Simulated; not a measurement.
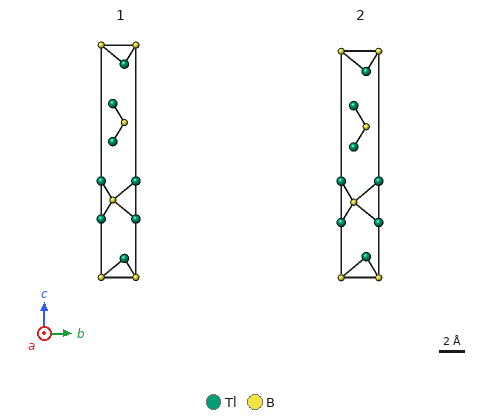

Two geometries of solid Tl$_{2}$B (built on the 3R molybdenite_160 type) (coarse preliminary run), drawn at one scale. One is the start of a relaxation, the other its converged end. A ball-and-stick model of the conventional cell (3 times the calculation's cell), seen along the a axis. Lengths and directions refer to the drawn axes.

Theory: DFT PBE, scalar-relativistic, plane waves, PAW. Settings: plane-wave cutoff 420 eV; k-point mesh 6 × 6 × 6; occupations gaussian; smearing width 0.1 eV; no spin polarisation; cell and atoms relaxed; force threshold 0.04 eV/Å; at most 70 steps.

Which geometry has the lower energy?

Structure 2 is the relaxed one. Case: 3R molybdenite type (R3m, No. 160). The atom that moves furthest relative to the cell is a Tl atom (0.19 Å along +c). By element the largest moves are Tl 0.19 Å, B 0.02 Å. Cell: a = b 3.302 → 3.572 Å (+8.2 %), c 19.179 → 18.693 Å (−2.5 %). Volume +14.0 %. Among the contacts that change: B–Tl 2.469 → 2.697 Å, B–Tl 2.468 → 2.652 Å. The space group stays R3m (No. 160). After 5 accepted moves (6 points after the start) the energy has fallen by 194 meV per atom. Largest force component: 1.6 eV/Å at the start, 0.021 eV/Å at the end. The pressure goes from 12.99 to 0.09 GPa. The SCF was repeated once at an unchanged geometry on a basis and grid sized afresh for the cell, which shifted the energy by 1.6 meV per atom at most. The run took 28 s on 1 thread of Arm Neoverse V1, on a shared host, peak memory 0.35 GiB.
